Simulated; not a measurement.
# Convergence of a linear-scaling basis for random alloy of the diamond Si-Ge line, x = 0.25 (64 atoms), part 3 of 3

Wanted: errors and times of a linear-scaling basis for random alloy of the diamond Si-Ge line, x = 0.25 (64 atoms). A setting counts as converged where the r.m.s. difference of forces stays under 1 % of the r.m.s. force.

Kohn-Sham DFT, PBE, PAW (set soft_2), plane waves.

The cell: 48 Si and 16 Ge. The host structure and its lattice constant were typed by rule, without a check against the phase diagram. Sampling is at Γ alone, for a cell whose shortest periodic width is 11 Å.

So far. Step 12 (Support functions medium, radius 6.21 Å): Forces differ from the reference by 0.039 meV/Å r.m.s., 0.011 % of their size, well within a tolerance of 1 %; the energy by -0.061 meV/atom. It took 17 times the reference's time (shared host, so rough). The two runs also began from different starting densities, which bears on cycles and time. Step 13 (A changed input): The fault in the input: an unknown accuracy word (basis.ecutwfc removed and support_functions.accuracy = "fast").

## 14. Changed: basis.ecutrho_ratio = 8

Changed here: basis.ecutrho_ratio = 8.

This step: Kohn-Sham DFT, PBE, PAW (set soft_2), plane waves.

Input file input.yaml:

```yaml
crystal:
  lattice:
    - [11.0835, 0.0, 0.0]
    - [0.0, 11.0835, 0.0]
    - [0.0, 0.0, 11.0835]
  atoms:
    [... the 64 atom lines of step 2 ...]
kpoints:
  mp_grid: { grid: [1, 1, 1] }
hamiltonian:
  xc: pbe
scf:
  occupations: { method: fixed }
output:
  forces: true
  stress: true
  populations: intrinsic
  dos:
    method: { smearing: { sigma: 0.15 } }
    de: 0.1
    projected: { site_lists: { Ge: [Ge], Si: [Si] } }
  eigenvalues: true
basis:
  ecutrho_ratio: 8
```

Run with:

```sh
> dft run input.yaml --threads 4 --pin off --max-ram 8192MiB --backend cpu --events-out ev --progress --plain --runs-dir out
```

Numbers of over 12 decimals in the logs are rounded to 6 here.

The log of the run:

```text
[...]
Crystal: 64 atoms, lattice volume = 1361.541 Å³
Basis set: ecut = 420 eV, 26745 PW (Γ), exchange–correlation on 216×216×216 points (8 copies of the dense FFT grid, shifted against one another)
Bands: 272, of which v1, the nominal top of the filled ones, is band 208 counted from 1 (207 counted from 0)
Symmetry: 1 space group operations
[...]
k-points: 1
[...]
SCF iter   1: F=—  HF=-99229.942795 eV  |F-HF|=—  |Δ(HF+E_count)|=         —  Δρ=1.88e-3  dr2=9.41e-2  ethr=1.77e-3  ⟨swp⟩=5.0  Hψ=921  notcnv=0  defer=58
[...]
SCF iter   7: F=—  HF=-99229.918584 eV  |F-HF|=—  |Δ(HF+E_count)|=   2.58e-6  Δρ=2.78e-6  dr2=1.00e-7  ethr=2.40e-11  ⟨swp⟩=21.0  Hψ=2035  notcnv=0
SCF iter   8: F=-99229.918584 eV  HF=-99229.918584 eV  |F-HF|=4.54e-9  |Δ(HF+E_count)|=   6.77e-8  Δρ=1.06e-6  dr2=1.33e-8  ethr=2.40e-11  ⟨swp⟩=4.0  Hψ=885  notcnv=0
SCF 1 converged in 8 iterations: F = -99229.918584 eV  dr2 = 1.33e-8
[...]
SCF converged after 8 iterations
Free energy (F): -99229.918584 eV
[...]
Internal energy: -99229.918584 eV  (E = F + TS)
E sigma→0 (E₀):  -99229.918584 eV
Fermi energy:    6.640237 eV
[...]
Σ components = -99229.918584   (vs F -99229.918584, Δ=0.00e0)
--- Forces (eV/Å), atoms counted from 1 ---
  atom   1  Si     0.27824767    -0.64283082     0.73062706
  atom   2  Ge    -0.03711562    -0.15986511    -0.28215806
  atom   3  Ge    -0.37467279     0.62168181     0.27645378
  atom   4  Si    -0.26202149     0.07704040    -0.56067191
[...]
atom  64  Si     0.05546406    -0.66438035    -0.38178680
  max |Σ_I F_I| component: 6.23e-6 eV/Å
--- Stress (GPa, compression-positive) ---
        0.311710      -0.166214       0.054398
       -0.166214       0.315591       0.007744
        0.054398       0.007744       0.318154
  P = ⅓ Tr σ = 0.3152 GPa (3.152 kbar)
--- Band table (eV) ---
[...]
--- intrinsic populations: 64 sites ---
  site symbol       q [e]
     0     Si      3.9488
     1     Ge     14.0586
     2     Ge     14.0633
[...]
63     Si      3.9821
  spilling = 0.000000 (of n_electrons = 416.000000)
```

Wall time 19 s (4 threads of Arm Neoverse V1, shared host); peak memory 2 GiB; 69 s of CPU time.

Forces differ from the reference by 0.003 meV/Å r.m.s., 8.0e-4 % of their size.

## 15. What each setting buys

Differences are against the plane-wave reference (Kohn-Sham DFT, PBE, PAW (set soft_2), plane waves), whose r.m.s. force component is 0.364 eV/Å. Energies are set beside the reference only for runs with its functional, potentials and electron count. Times are for 4 threads of Arm Neoverse V1, shared host. The reference's time includes the DOS, the stress and grids, which some other runs skip.

```tsv
run	Δ force, r.m.s. (meV/Å)	share of r.m.s. force (%)	Δ energy (meV/atom)	Δ pressure (GPa)	Δ gap (eV)	cycles	time	host memory (GiB)
reference	-	-	-	-	-	8	16 s	1.4
plane waves at 750 eV (750 eV)	0.054	0.0148	-0.465	-	0	8	24 s	2.8
basis.ecutrho_ratio = 8	0.003	8.0e-4	0.0028	0	0	8	19 s	2.0
```

## 16. What each setting buys

Differences are against the run with plane waves at 750 eV (Kohn-Sham DFT, PBE, PAW (set soft_2), plane waves), whose r.m.s. force component is 0.364 eV/Å. Energies are set beside the reference only for runs with its functional, potentials and electron count. Times are for 4 threads of Arm Neoverse V1, shared host.

```tsv
run	Δ force, r.m.s. (meV/Å)	share of r.m.s. force (%)	Δ energy (meV/atom)	Δ gap (eV)	cycles	time	host memory (GiB)
reference	-	-	-	-	8	24 s	2.8
support functions medium	0.096	0.0265	-0.0614	0	13	100 s	2.9
support functions low	0.117	0.0321	-0.0613	0	10	79 s	2.9
support functions high	0.016	0.0045	-0.0645	0	15	3.5 min	4.6
support functions medium, radius 4.02 Å	0.125	0.0344	-0.0614	-1.0e-4	13	91 s	2.7
support functions medium, radius 4.35 Å	0.067	0.0184	-0.0615	0	13	1.8 min	3.1
support functions medium, radius 4.64 Å	0.046	0.0126	-0.0615	0	13	2.3 min	3.5
support functions medium, radius 4.97 Å	0.039	0.0107	-0.0615	0	13	2.8 min	4.0
support functions medium, radius 5.59 Å	0.038	0.0105	-0.0615	0	13	4.7 min	5.1
support functions medium, radius 6.21 Å	0.039	0.0108	-0.0615	0	12	6.7 min	6.3
```

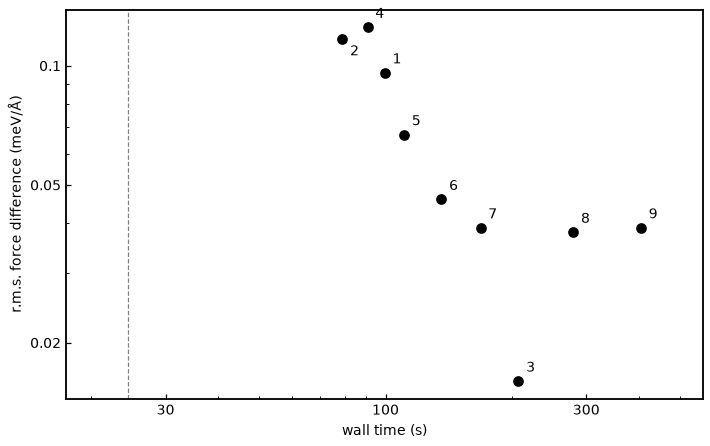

Force difference from the reference against wall time; the dashed line marks the reference's time. Points: 1 support functions medium; 2 support functions low; 3 support functions high; 4 support functions medium, radius 4.02 Å; 5 support functions medium, radius 4.35 Å; 6 support functions medium, radius 4.64 Å; 7 support functions medium, radius 4.97 Å; 8 support functions medium, radius 5.59 Å; 9 support functions medium, radius 6.21 Å.

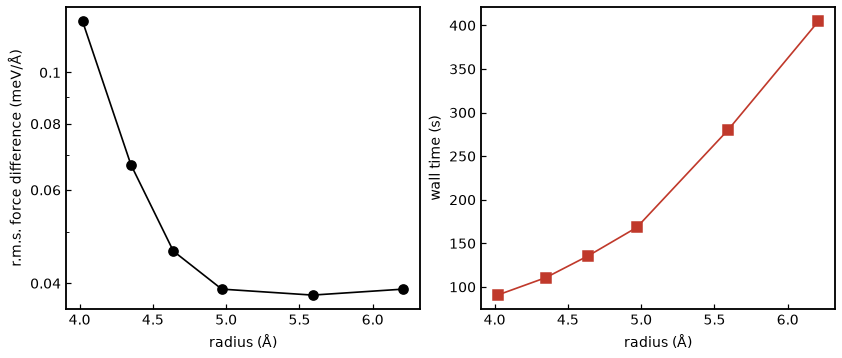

Force difference and time against the radius.

## 17. The first run in detail

The first run, on the default basis, asked for the full analyses, so its electronic structure is set out here.

Length of the force by element:

```tsv
element	coordination	atoms	mean length of the force (eV/Å)	spread	least	most
Ge	all	16	0.612	0.246	0.236	1.02
Si	all	48	0.584	0.208	0.215	1.08
```

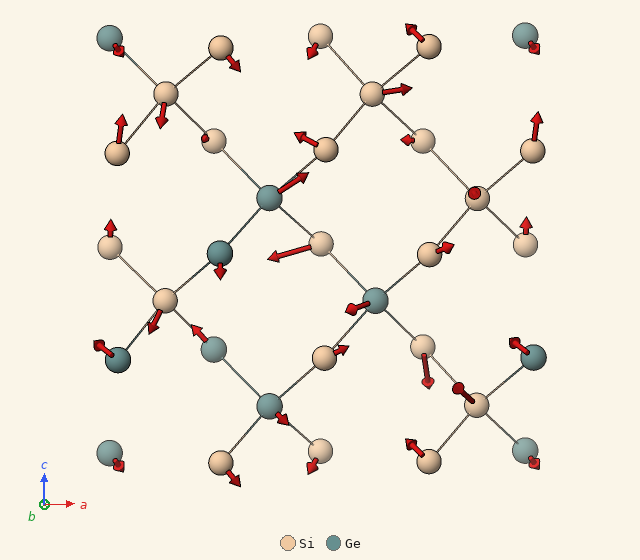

Forces as arrows; the longest in the cell is 1.08 eV/Å. Drawn is a slice 5 Å thick, seen along the normal of the ac plane. Bonds to atoms that aren't drawn are left out.

Löwdin charges by element (they lack the spilled electrons, 0.032 e an atom on average):

```tsv
element	coordination	atoms	mean charge (e)	spread	least	most
Ge	all	16	-0.0258	0.0183	-0.0518	0.0115
Si	all	48	0.051	0.0194	0.0243	0.0906
```

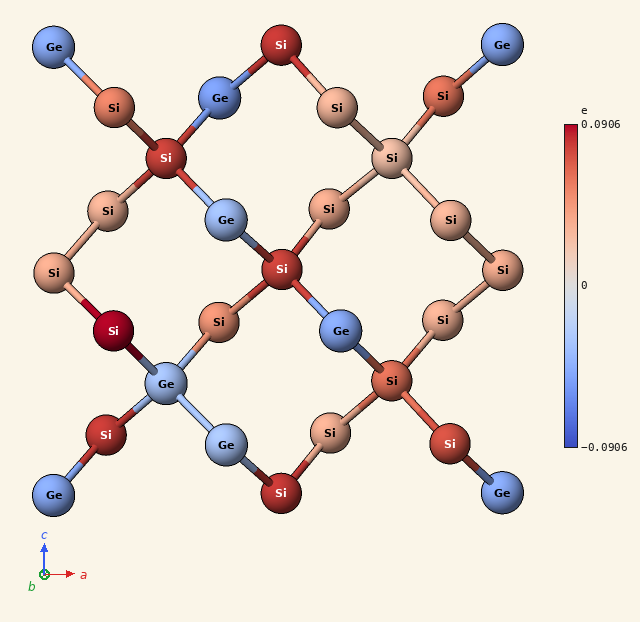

Atoms coloured by Löwdin charge. Drawn is a slice 5 Å thick, seen along the normal of the ac plane.

Charge against the make-up of the first shell:

```tsv
Si neighbours of Ge	atoms	mean charge (e)
1	1	0.011
2	4	-0.005
3	7	-0.031
4	4	-0.048
```

States in the cell by windows of 1 eV, zero at the Fermi level; the larger projections on atomic orbitals stand beside the total:

```tsv
from (eV)	to (eV)	total	Si p	Si s	Ge p	Ge s
-18	-13	0.0	0.0	0.0	0.0	0.0
-13	-12	1.7	0.0	1.0	0.0	0.6
-12	-11	7.8	1.4	3.0	0.5	2.8
-11	-10	19.7	3.9	8.5	1.5	5.7
-10	-9	16.9	3.3	10.9	1.1	1.4
-9	-8	13.8	3.7	5.0	1.4	3.7
-8	-7	26.1	8.4	13.1	2.7	1.9
-7	-6	4.9	2.4	1.2	0.8	0.4
-6	-5	23.2	9.2	8.6	3.0	2.1
-5	-4	2.7	1.4	0.5	0.5	0.3
-4	-3	58.8	39.0	5.3	12.7	1.3
-3	-2	16.3	12.3	0.0	3.8	0.0
-2	-1	58.0	42.9	0.0	14.4	0.0
-1	0	3.7	2.6	0.0	1.0	0.0
0	1	20.0	9.2	4.1	2.5	1.9
1	2	15.6	6.3	4.9	2.0	1.4
2	3	35.7	17.5	6.3	4.9	1.9
3	4	23.4	11.5	1.7	3.4	0.3
```

With fixed occupations the program's Fermi level is the highest filled level.

Between -25 and -18 eV lie 160 more states.

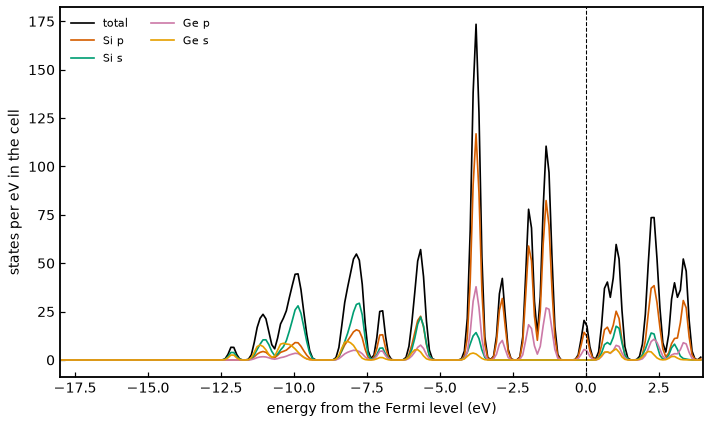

Total and projected density of states, with the broadening of the input.

The levels nearest the highest filled one (over half full), pooled over k-points and spins:

```tsv
level less the highest filled one (eV)	occupation
-1.22	2
-1.20	2
-1.18	2
-0.0612	2
-0.0276	2
0	2
0.616	0
0.674	0
0.683	0
0.709	0
0.715	0
0.753	0
```

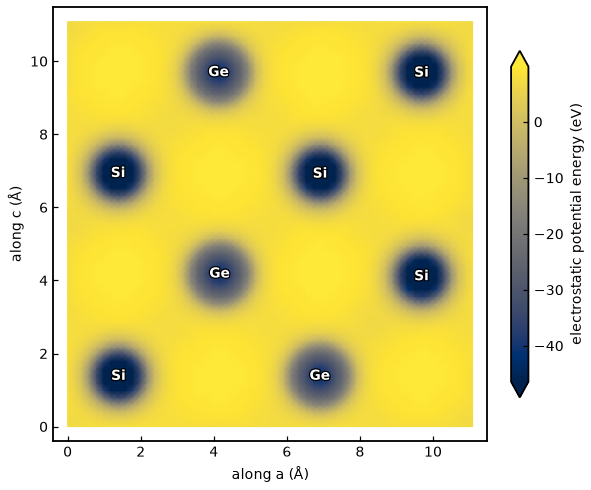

Electrostatic potential energy in the ac plane at fractional y = 0.001, with atoms of Si and Ge within 0.2 Å of it. With pseudopotentials it is smooth inside the atoms' cores, unlike the true potential. The map starts off the cell's origin, so that atoms lie inside it.

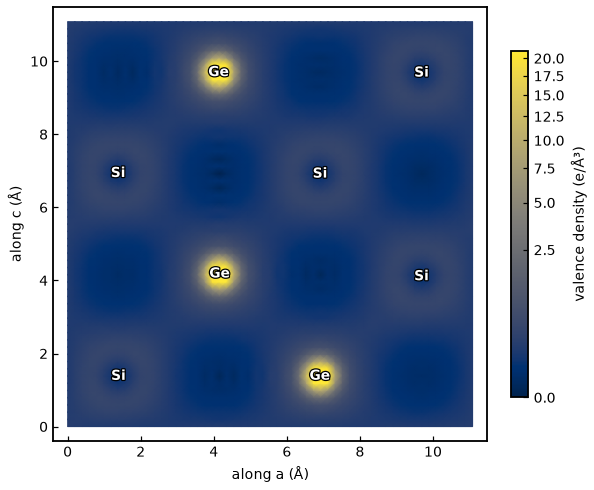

Valence density in the ac plane at fractional y = 0.001, with atoms of Si and Ge within 0.2 Å of it. It is the smooth field of the valence electrons, not physical close to the nuclei. The map starts off the cell's origin, so that atoms lie inside it. The colour scale is stretched toward low values.

Mean Löwdin charges: Ge -0.03, Si +0.05 e (they miss 0.49 % of the electrons, so they add up to more than the cell's charge). Charges this small depend on the projection, at times even in sign. The charge on Ge changes by -0.021 e for each Si neighbour that takes the place of another kind, on average. The largest share in the top eV of filled states is Si p (72 % of the projected weight), and in the lowest eV of empty states Si p (46 % of the projected weight).

## 18. Structure statistics

Bonds and neighbours are counted at the geometry of the runs.

Density 3.06 g/cm³, 21.27 Å³ an atom.

Pair distribution functions g(r), in bins of 0.2 Å:

```tsv
r (Å)	total	Si-Si	Si-Ge	Ge-Ge
2.30	2.88	3.10	2.64	2.25
2.50	3.00	2.88	2.98	4.32
2.70	0.00	0.00	0.00	0.00
2.90	0.00	0.00	0.00	0.00
3.10	0.00	0.00	0.00	0.00
3.30	0.00	0.00	0.00	0.00
3.50	0.00	0.00	0.00	0.00
3.70	0.00	0.00	0.00	0.00
3.90	6.58	6.64	6.44	6.83
4.10	0.03	0.00	0.09	0.00
4.30	0.00	0.00	0.00	0.00
4.50	2.79	2.73	2.84	3.04
4.70	2.02	2.17	1.71	2.57
4.90	0.00	0.00	0.00	0.00
5.10	0.00	0.00	0.00	0.00
5.30	0.00	0.00	0.00	0.00
5.50	1.59	1.54	1.77	1.10
5.70	0.06	0.06	0.07	0.00
5.90	0.24	0.25	0.22	0.24
6.10	2.55	2.49	2.73	2.08
6.30	0.00	0.00	0.00	0.00
6.50	0.00	0.00	0.00	0.00
6.70	2.95	2.89	3.11	2.58
6.90	1.46	1.46	1.49	1.27
7.10	1.37	1.42	1.22	1.81
7.30	1.24	1.22	1.34	0.97
7.50	0.00	0.00	0.00	0.00
7.70	0.14	0.16	0.13	0.07
```

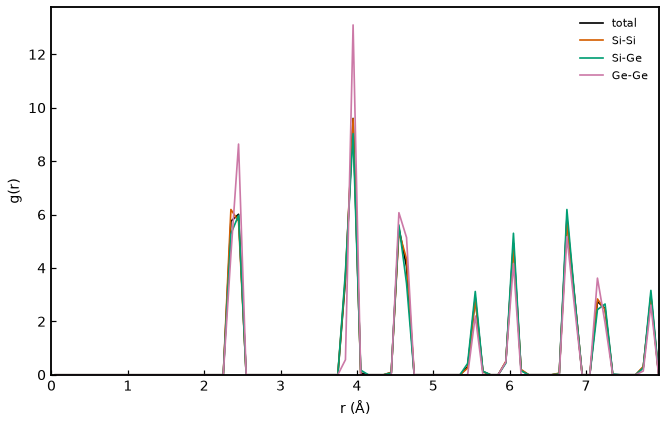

Pair distribution functions.

Bonds by pair of elements; cutoffs follow the first minimum of g(r), held within bounds set by covalent radii, and pairs that aren't listed don't count as bonded:

```tsv
pair A-B	cutoff (Å)	bonds	mean length (Å)	spread (Å)	shortest (Å)	B about A	A about B
Si-Si	2.83	73	2.40	0.028	2.32	3.04	3.04
Si-Ge	2.83	46	2.40	0.029	2.33	0.958	2.88
Ge-Ge	2.83	9	2.41	0.024	2.37	1.12	1.12
```

How many atoms have how many bonded neighbours:

```tsv
element	mean	4
Ge	4	16
Si	4	48
```

Rings of the network by King's shortest-path rule, up to 12 atoms, one path for each pair of neighbours; H, halogens, alkali and alkaline-earth atoms are left out, and the last column divides by all other atoms, bonded or not:

```tsv
ring size (atoms)	rings	per network atom
6	128	2
```

Counting bonds as in the table, all Ge atoms have 4 and all Si atoms have 4 bonded neighbours. All rings counted have 6 atoms.

Local excerpt of 8 atoms (numbers count through the whole input) about Si40, which bears the longest force; x, y, z are measured from there.

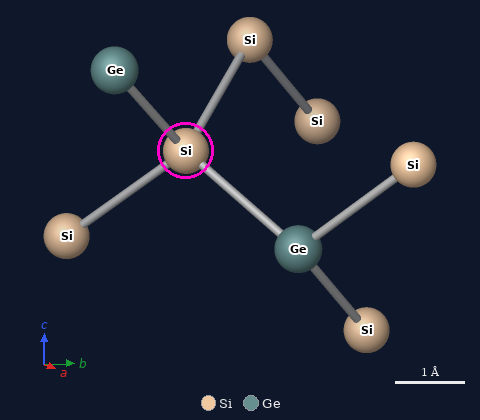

The atoms of the table, within 3.9 Å (arrows a, b, c point along x, y, z); some may hide others; the central atom is ringed.

```tsv
atom	x	y	z	distance (Å)	bonds	Löwdin charge (e)	Fx	Fy	Fz (eV/Å)
Si40	0.00	0.00	0.00	0.00	4	0.07	-0.48	-0.85	0.46
Ge17	1.39	1.34	-1.34	2.34	4	-0.05	0.22	0.24	-0.30
Si53	-1.34	1.33	1.45	2.38	4	0.06	0.16	0.60	-0.83
Si39	-1.37	-1.45	-1.37	2.42	4	0.04	-0.36	0.42	0.35
Ge3	1.41	-1.46	1.39	2.47	4	-0.03	-0.37	0.62	0.28
Si62	0.03	2.74	-2.73	3.86	4	0.06	-0.31	-0.02	-0.40
Si18	2.78	2.71	0.03	3.89	4	0.08	-0.03	0.56	0.17
Si50	-2.76	2.73	0.04	3.89	4	0.03	0.55	-0.12	0.31
```

The column of bonds counts only the pairs Si-Si within 2.83 Å, Si-Ge within 2.83 Å, Ge-Ge within 2.83 Å; other neighbours, such as metal atoms beside each other in a compound, aren't counted, and periodic images can show an atom twice.

## 19. Results

```yaml
free_energy_per_atom: -1550.4675 eV/atom
density: 3.061 g/cm³
pressure: 0.3152 GPa
r_m_s_force_component: 0.3637 eV/Å
spacing_of_highest_filled_and_lowest_empty_level: 0.6161 eV
wall_time_of_the_12_dft_runs: 27 min
```

**Reading.** Against plane waves at 750 eV, the forces differ by 0.096 meV/Å (0.026 %) with support functions medium, and by 0.016 meV/Å in the closest run (support functions high). At 64 atoms the fastest of the runs at a preset level, support functions low, takes 3.2 times the time of plane waves, in 10 SCF cycles against 8. Differences between support functions and plane waves include what basis error the plane-wave run still has. As the radius goes from 4.02 to 6.21 Å, the force difference goes from 0.12 to 0.039 meV/Å (not steadily; the least is 0.038 at 5.59 Å), and the time from 91 s to 6.7 min.

The highest filled and lowest empty levels differ by 0.616 eV at Γ alone; the mesh holds the band edges only if they fold onto it, so the gap at this level can be narrower or closed, while semilocal functionals tend to narrow gaps against experiment. Counting bonds as in the table, all Ge atoms have 4 and all Si atoms have 4 bonded neighbours.

What to keep in mind: The geometry was built by rule, was displaced at random and isn't relaxed at this level: its force components are 0.36 eV/Å r.m.s.

[Logs are printed without paths, hosts, clocks, repeated set-up lines and the standing remarks that a program may print on its own settings, such as how far it seeks lower states.]

[Hosts, paths, dates, database ids (printed as entryN), source tags and the programs' standing remarks are cut or masked in the printed files.]
